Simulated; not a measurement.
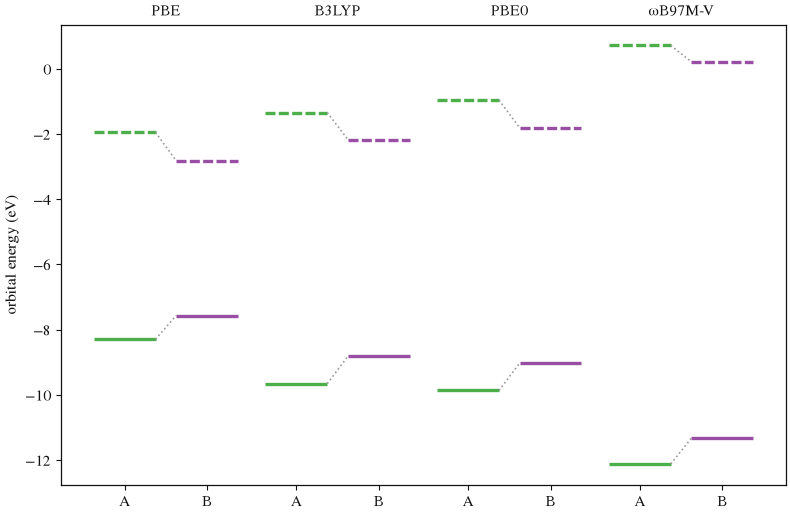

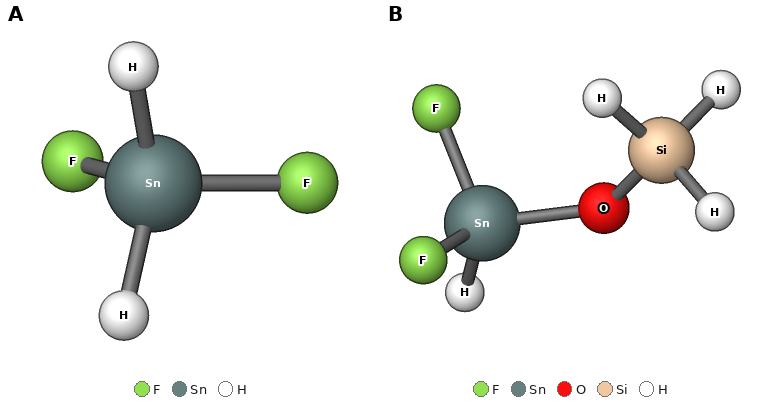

One change: A, SnH₂F₂ (SMILES [F][SnH2][F]), becomes B, SnSiH₄OF₂ (SMILES [F][SnH]([F])[O][SiH3]). H on Sn is replaced by SiH₃O (bound through O). HOMO (solid) and LUMO (dashed) computed in def2-TZVPP at PBE0-D4/def2-TZVP geometries, both minima by their frequencies, gas phase. Empty levels above zero depend strongly on the basis.

What does the change do to HOMO and LUMO?

PBE: the HOMO rises by 0.73 eV, the LUMO falls by 0.87 eV, and the separation goes from 6.35 to 4.75 eV. B3LYP: the HOMO rises by 0.84 eV, the LUMO falls by 0.83 eV, and the separation goes from 8.31 to 6.65 eV. PBE0: the HOMO rises by 0.84 eV, the LUMO falls by 0.85 eV, and the separation goes from 8.91 to 7.22 eV. ωB97M-V: the HOMO rises by 0.79 eV, the LUMO falls by 0.50 eV, and the separation goes from 12.83 to 11.54 eV.

Do the functionals agree on the effect?

They agree on the direction for both levels; the HOMO shift lies between 0.73 and 0.84 eV and the LUMO shift between −0.87 and −0.50 eV, while the separations themselves differ by up to 6.8 eV between functionals.

Note: core potentials past krypton; spin-orbit coupling is left out, and with Sn it can shift these values; one conformer of each flexible molecule.
